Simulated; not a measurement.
# Scatterers in a linear Te chain, part 2 of 5

Wanted: T(E), conductance and thermopower of the chain with each of a few defects.

DFT PBE, plane waves, PAW; relaxation of a chain's period (the session's first sound run).

So far. Step 2 (The relaxed wire): The cell's length comes to 2.753 Å with no moment.

## Step 3: The perfect wire

This step: DFT PBE, plane waves, PAW; channels and complex bands of a perfect chain.

At the relaxed period the Bloch states of the perfect chain are found at each energy: those that move forward count the open channels, and those that decay describe how a disturbance dies away inside the wire itself. An energy step of 0.035 eV is under the 0.039 eV that the program asks for its thermal average at 300 K.

The input, input.yaml:

```yaml
crystal:
  lattice:
    - [7.5, 0.0, 0.0]
    - [0.0, 7.5, 0.0]
    - [0.0, 0.0, 2.7525237824]
  atoms:
    - { symbol: Te, position: [0.5, 0.5, 0.0] }
kpoints:
  mp_grid: { grid: [1, 1, 30] }
scf:
  occupations: { method: fermi_dirac, width: 0.05 }
hamiltonian:
  xc: pbe
output:
  transmission:
    e_range: [-2, 2]
    de: 0.035
    kmesh: [1, 1]
    reduced_basis: true
    leads: [[0, 0]]
```

Launch:

```bash
> dft run input.yaml --threads 4 --pin off --max-ram 8192MiB --backend cpu --events-out ev --progress --plain --runs-dir out
```

Numbers of over 12 decimals in the logs are rounded to 6 here.

What it wrote:

```text
[...]
Crystal: 1 atoms, lattice volume = 154.829 Å³
Basis set: ecut = 420 eV, 3089 PW (Γ)
Bands: 12, of which v1, the nominal top of the filled ones, is band 8 counted from 1 (7 counted from 0)
Symmetry: 16 space group operations
[...]
k-points: 16 of 30
[...]
SCF iter   1: F=—  HF=-6979.311880 eV  |F-HF|=—  |Δ(HF+E_count)|=         —  Δρ=1.61e-3  dr2=1.79e-2  ethr=1.77e-3  ⟨swp⟩=6.6  Hψ=1391  notcnv=0
[...]
SCF iter   6: F=-6979.310277 eV  HF=-6979.310277 eV  |F-HF|=1.72e-8  |Δ(HF+E_count)|=   1.98e-8  Δρ=4.12e-6  dr2=4.49e-8  ethr=6.25e-10  ⟨swp⟩=3.9  Hψ=959  notcnv=0
SCF 1 converged in 6 iterations: F = -6979.310277 eV  dr2 = 4.49e-8
[...]
transmission: 4 of 24 steps passed
transmission: 8 of 24 steps passed
[...]
transmission: 24 of 24 steps passed
SCF converged after 6 iterations
Free energy (F): -6979.310277 eV
[...]
Internal energy: -6979.301903 eV  (E = F + TS)
E sigma→0 (E₀):  -6979.306090 eV
Entropy (-TS):   -0.008374 eV (-8.374 meV/atom)
Fermi energy:    -2.233113 eV
[...]
--- Band table (eV; the first three rows and the last of 16) ---
  k-point 0: bands = [... 4 lower, -38.7738, -14.3834, -4.6044, -4.6044, 1.3441, 2.8187, 3.9365, 4.6527]
  k-point 1: bands = [... 4 lower, -38.7737, -14.3614, -4.5824, -4.5824, 1.3651, 2.8403, 3.9575, 4.5563]
  k-point 2: bands = [... 4 lower, -38.7735, -14.2954, -4.5167, -4.5167, 1.4276, 2.9050, 3.8120, 4.0207]
  k-point 15: bands = [... 4 lower, -38.7656, -10.3921, -7.4166, -1.4494, -1.4494, 3.9112, 3.9112, 6.1911]
--- Transmission ---
  basis      : 497 plane waves across, 4 finite elements along
  points     : 1, standing for a mesh of 1 x 1
  filling    : by the input's occupations and mesh, since the crystals that have channels conduct as metals do. If one of these is a semiconductor, that mesh has misplaced its level
  energies   : 115 from -2.000000 to 1.990000 eV about the Fermi level, 0.035000 eV apart; the leads are filled to 0.000000 eV, and channels, transmission and decay are at -0.005000 eV
  crystal 0  : Te1, at the sites [0, 0], period 2.7525 Å: whole cells are its period
    offset         : up to 0.0000 Å between an atom of the period and one for which it stands
    filled         : 61.4 meV under the level at which it is neutral
    channels       : 3.000000e0 a spin
    conductance    : 4.1323e14 S/m² at 300 K; may be off by some 0.0 % by where its bands' edges are placed, 0.0 % from the distance to neutral
```

Run time: 5.3 s. Hardware: 4 threads of Intel Xeon Platinum 8488C (Sapphire Rapids), shared host; peak memory 0.51 GiB; 18 s of CPU time.

This step gave:

| Property | Result |
| --- | --- |
| energy at zero smearing | -6979.3061 eV |
| channels at the energy nearest the Fermi level, one spin | 3 |
| conductance of the lead as this run defines it | 3.000 G₀ |
| band gap | 0 eV |

Open channels of the lead, one spin against energy, zero at the Fermi level:

```csv
energy (eV),"open channels of the lead, one spin"
-2.000,3
-1.510,3
-0.985,3
-0.495,3
-0.005,3
0.485,3
1.010,1
1.500,1
```

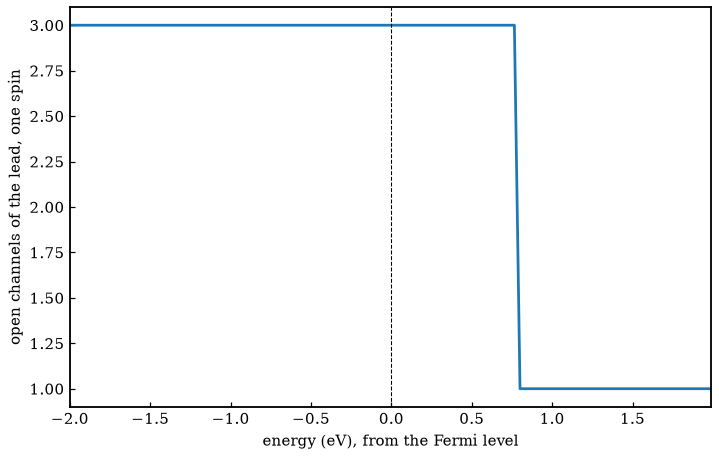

Open channels of the lead, one spin against energy.

The slowest values at each energy, most degenerate partners merged, listed up to 1.5 1/Å. The Im kz of the slowest decaying states by energy, zero at the Fermi level:

| energy (eV) | decay 1 (Å⁻¹) | decay 2 (Å⁻¹) | decay 3 (Å⁻¹) | decay 4 (Å⁻¹) |
| --- | --- | --- | --- | --- |
| -2.000 | 1.22 | 1.37 | 1.50 | 1.50 |
| -1.510 | 1.17 | 1.33 | 1.45 | 1.46 |
| -0.985 | 1.11 | 1.27 | 1.40 | 1.41 |
| -0.495 | 1.05 | 1.22 | 1.35 | 1.37 |
| -0.005 | 0.981 | 1.16 | 1.30 | 1.33 |
| 0.485 | 0.912 | 1.11 | 1.25 | 1.28 |
| 1.010 | 0.134 | 0.831 | 1.04 | 1.19 |
| 1.500 | 0.220 | 0.747 | 0.976 | 1.13 |

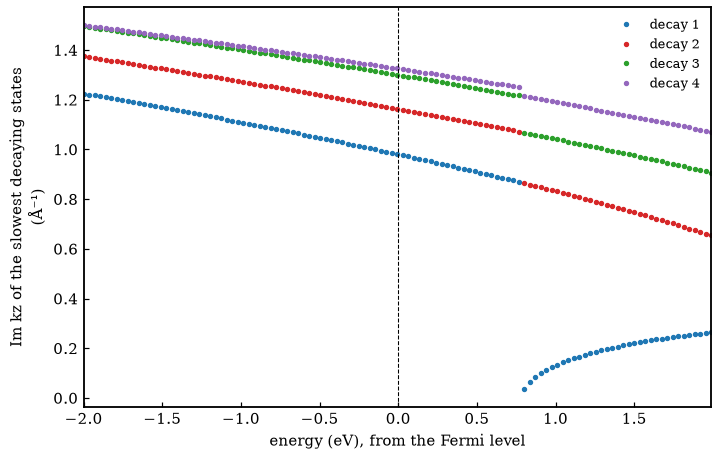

Im kz of the slowest decaying states against energy.

By hand: the program gives 4.1323 × 10^14 S/m² over the cell's cross-section of 56.25 Å² = 5.625 × 10^-19 m², so one cell conducts 2.324 × 10^-4 S. Divided by G0 = 2e²/h = 7.748 × 10^-5 S this is 3.00 G0, a resistance of 4.30 kΩ.

At the computed energy nearest the Fermi level there are 3 channels a spin, and the thermal average gives 3.00 G₀.

## Step 4: Relaxing the junction, 12 atoms, defect one Te replaced by Sr

This step: DFT PBE, plane waves, PAW; relaxation of a junction in a chain, ends held.

System of this step: linear Te chain, one Te replaced by Sr. The cell holds 12 atoms: 11 Te and 1 Sr. Its edges and angles: a = 7.500 Å, b = 7.500 Å, c = 34.056 Å, α = 90.0°, β = 90.0°, γ = 90.0°. Regions: held atoms, 7 atoms (7 Te); free atoms, 5 atoms (4 Te and 1 Sr). Vacuum lies along a and b. The structure's axis is c.

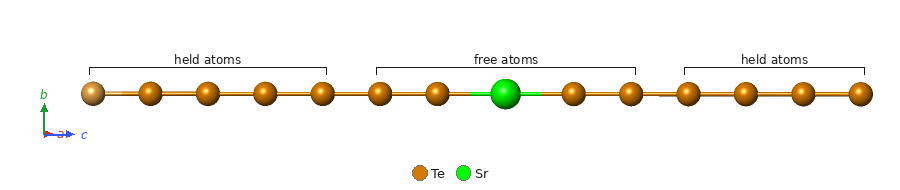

The cell of this step (tellurium orange, strontium green). Some periodic images of atoms are drawn too.

5 atoms at the defect are free to relax, while 7 stay where the perfect chain has them, so that the ends still repeat as a lead.

The input, input.yaml:

```yaml
crystal:
  lattice:
    - [7.5, 0.0, 0.0]
    - [0.0, 7.5, 0.0]
    - [0.0, 0.0, 34.0562853885]
  atoms:
    - { symbol: Te, position: [0.5, 0.5, 0.0] }
    - { symbol: Te, position: [0.5, 0.5, 0.080822784] }
    - { symbol: Te, position: [0.5, 0.5, 0.161645567] }
    - { symbol: Te, position: [0.5, 0.5, 0.242468351] }
    - { symbol: Te, position: [0.5, 0.5, 0.323291134] }
    - { symbol: Te, position: [0.5, 0.5, 0.404113918] }
    - { symbol: Sr, position: [0.5, 0.5, 0.5] }
    - { symbol: Te, position: [0.5, 0.5, 0.595886082] }
    - { symbol: Te, position: [0.5, 0.5, 0.676708866] }
    - { symbol: Te, position: [0.5, 0.5, 0.757531649] }
    - { symbol: Te, position: [0.5, 0.5, 0.838354433] }
    - { symbol: Te, position: [0.5, 0.5, 0.919177216] }
kpoints:
  mp_grid: { grid: [1, 1, 2] }
scf:
  occupations: { method: fermi_dirac, width: 0.05 }
hamiltonian:
  xc: pbe
relax:
  constraints: [{ sites: [0, 1, 2, 3, 9, 10, 11] }]
  f_tol: 0.03
  max_steps: 40
```

What it wrote:

```text
[...]
Crystal: 12 atoms, lattice volume = 1915.666 Å³
Basis set: ecut = 420 eV, 37473 PW (Γ), exchange–correlation on 108×108×480 points (8 copies of the dense FFT grid, shifted against one another)
Bands: 112, of which v1, the nominal top of the filled ones, is band 93 counted from 1 (92 counted from 0)
Symmetry: 16 space group operations
[...]
k-points: 2
[...]
SCF iter   1: F=—  HF=-80317.267817 eV  |F-HF|=—  |Δ(HF+E_count)|=         —  Δρ=3.49e-3  dr2=6.16e0  ethr=1.77e-3  ⟨swp⟩=12.5  Hψ=1106  notcnv=0
[...]
SCF iter  10: F=-80317.129284 eV  HF=-80317.129288 eV  |F-HF|=3.58e-6  |Δ(HF+E_count)|=   1.59e-6  Δρ=7.14e-6  dr2=4.51e-6  ethr=1.21e-8  ⟨swp⟩=4.5  Hψ=667  notcnv=0
SCF 1 converged in 10 iterations: F = -80317.129284 eV  dr2 = 4.51e-6
[...]
relax step   1: F+E_penalty+E_count = -80317.12928417 eV  Δ(F+E_penalty+E_count) = +0.000e0 eV  max|allowed force component| = 1.256e0 eV/Å  Δτ_max = 0.0000 Å  (10 SCF iters, dr2 threshold 2.25e-5 eV, accepted)
[...]
SCF iter   8: F=-80317.354128 eV  HF=-80317.354178 eV  |F-HF|=4.98e-5  |Δ(HF+E_count)|=   1.78e-5  Δρ=2.59e-5  dr2=5.73e-5  ethr=5.30e-8  ⟨swp⟩=3.5  Hψ=748  notcnv=0
SCF 2 converged in 8 iterations: F = -80317.354128 eV  dr2 = 5.73e-5
[...]
relax step   2: F+E_penalty+E_count = -80317.35412819 eV  Δ(F+E_penalty+E_count) = -2.248e-1 eV  max|allowed force component| = 1.309e-1 eV/Å  Δτ_max = 0.1844 Å  (8 SCF iters, dr2 threshold 9.86e-5 eV, accepted)
SCF iter   1: F=—  HF=-80317.359223 eV  |F-HF|=—  |Δ(HF+E_count)|=         —  Δρ=2.88e-4  dr2=3.43e-2  ethr=1.03e-4  ⟨swp⟩=4.0  Hψ=334  notcnv=0  defer=14
[...]
SCF iter   8: F=-80317.357213 eV  HF=-80317.357214 eV  |F-HF|=2.88e-7  |Δ(HF+E_count)|=   4.16e-8  Δρ=2.54e-6  dr2=3.77e-7  ethr=5.76e-10  ⟨swp⟩=4.0  Hψ=767  notcnv=0
SCF 3 converged in 8 iterations: F = -80317.357213 eV  dr2 = 3.77e-7
relax step   3: F+E_penalty+E_count = -80317.35721339 eV  Δ(F+E_penalty+E_count) = -3.085e-3 eV  max|allowed force component| = 2.066e-2 eV/Å  Δτ_max = 0.0139 Å  (8 SCF iters, dr2 threshold 1.07e-6 eV, accepted)
[...]
SCF iter   4: F=-80317.357214 eV  HF=-80317.357214 eV  |F-HF|=2.48e-8  |Δ(HF+E_count)|=   2.37e-9  Δρ=6.51e-7  dr2=2.69e-8  ethr=5.38e-11  ⟨swp⟩=4.0  Hψ=643  notcnv=0
SCF 4 converged in 4 iterations: F = -80317.357214 eV  dr2 = 2.69e-8
relax step   4: F+E_penalty+E_count = -80317.35721366 eV  Δ(F+E_penalty+E_count) = -2.753e-7 eV  max|allowed force component| = 2.065e-2 eV/Å  Δτ_max = 0.0000 Å  (4 SCF iters, accepted)
SCF converged after 4 iterations
Free energy (F): -80317.357214 eV
[...]
Internal energy: -80317.202229 eV  (E = F + TS)
E sigma→0 (E₀):  -80317.279721 eV
Entropy (-TS):   -0.154985 eV (-12.915 meV/atom)
Fermi energy:    -2.059934 eV
[...]
--- Forces (eV/Å), atoms counted from 1 ---
  atom   1  Te    -0.00000000     0.00000000     0.00000000
  atom   2  Te     0.00000000     0.00000000    -0.04434505
  atom   3  Te    -0.00000000     0.00000000     0.24365776
  atom   4  Te     0.00000000     0.00000000     0.37667373
  atom   5  Te     0.00000000     0.00000000    -0.02064855
  atom   6  Te    -0.00000000     0.00000000     0.00039117
  atom   7  Sr     0.00000000    -0.00000000     0.00000000
  atom   8  Te    -0.00000000    -0.00000000    -0.00039117
  atom   9  Te    -0.00000000     0.00000000     0.02064855
  atom  10  Te     0.00000000     0.00000000    -0.37667373
  atom  11  Te    -0.00000000    -0.00000000    -0.24365776
  atom  12  Te     0.00000000     0.00000000     0.04434505
  max |Σ_I F_I| component: 2.78e-17 eV/Å
--- Relaxed structure (4 steps of the walk, 4 accepted, 0 SCFs on fresh bases) ---
  F+E_penalty+E_count = -80317.35721366 eV   max|allowed force component| = 2.065e-2 eV/Å
  atoms:
    - { symbol: Te, position: [0.5, 0.5, 0.0] }
    - { symbol: Te, position: [0.5, 0.5, 0.080823] }
    - { symbol: Te, position: [0.5, 0.5, 0.161645567] }
    - { symbol: Te, position: [0.5, 0.5, 0.242468351] }
    - { symbol: Te, position: [0.5, 0.5, 0.325168] }
    - { symbol: Te, position: [0.5, 0.5, 0.409782] }
    - { symbol: Sr, position: [0.5, 0.5, 0.5] }
    - { symbol: Te, position: [0.5, 0.5, 0.590218] }
    - { symbol: Te, position: [0.5, 0.5, 0.674832] }
    - { symbol: Te, position: [0.5, 0.5, 0.757531649] }
    - { symbol: Te, position: [0.5, 0.5, 0.838354] }
    - { symbol: Te, position: [0.5, 0.5, 0.919177216] }
```

Wall time 15 s (4 threads); peak memory 2.5 GiB; 58 s of CPU time.

The steps of the relaxation:

```csv
step,energy less that of the first step (eV),largest force component (eV/Å)
1,0.0000,1.2559
2,-0.2248,0.1309
3,-0.2279,0.0207
4,-0.2279,0.0206
```

Forces are held to the 16 operations that the run works with; a distortion that breaks them can't arise in this run.

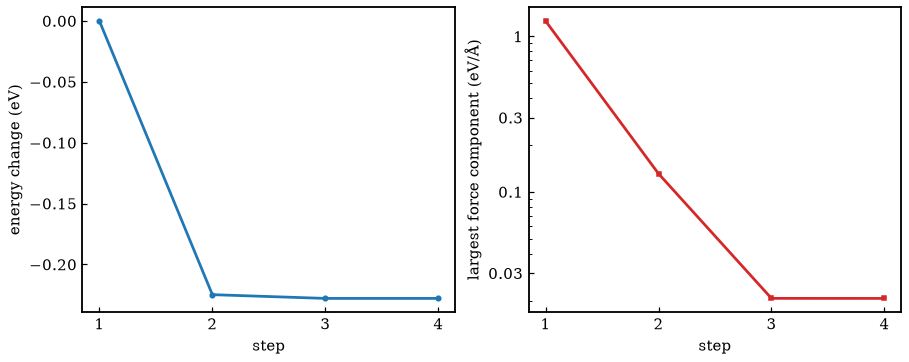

Energy and largest force along the relaxation.

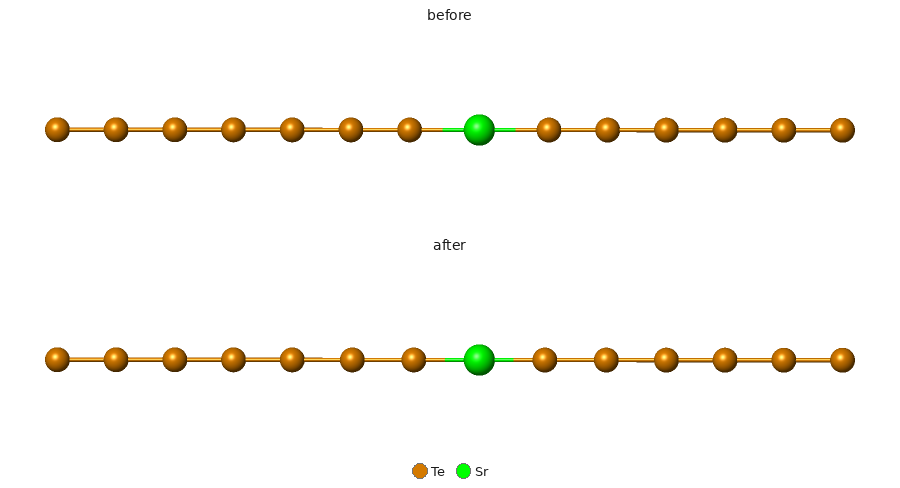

The structure before and after the relaxation, drawn at the same scale.

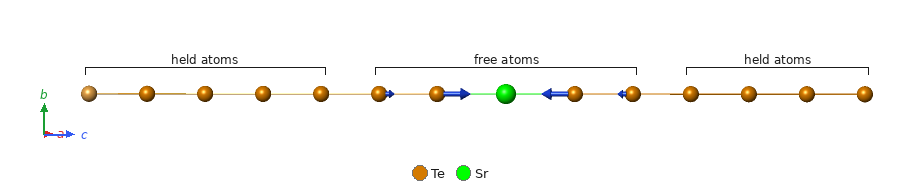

Displacements in the relaxation, exaggerated; the longest in the cell stands for 0.19 Å. Some periodic images of atoms are drawn too.

The atoms that moved most (Å):

```
atom     dx     dy      dz  length
 Te6  0.000  0.000   0.193   0.193
 Te8  0.000  0.000  -0.193   0.193
 Te9  0.000  0.000  -0.064   0.064
 Te5  0.000  0.000   0.064   0.064
```

This step gave:

* energy at zero smearing: -80317.2797 eV

The largest force component on a free atom ends at 0.021 eV/Å, under the limit of 0.03. Sr ends nearest to Te at 3.07 Å and Te at 3.07 Å.

[end of part 2 of 5]

[Logs are printed without paths, hosts, clocks, repeated set-up lines and the standing remarks that a program may print on its own settings, such as how far it seeks lower states.]

[Hosts, paths, dates, database ids (printed as entryN), source tags and the programs' standing remarks are cut or masked in the printed files.]
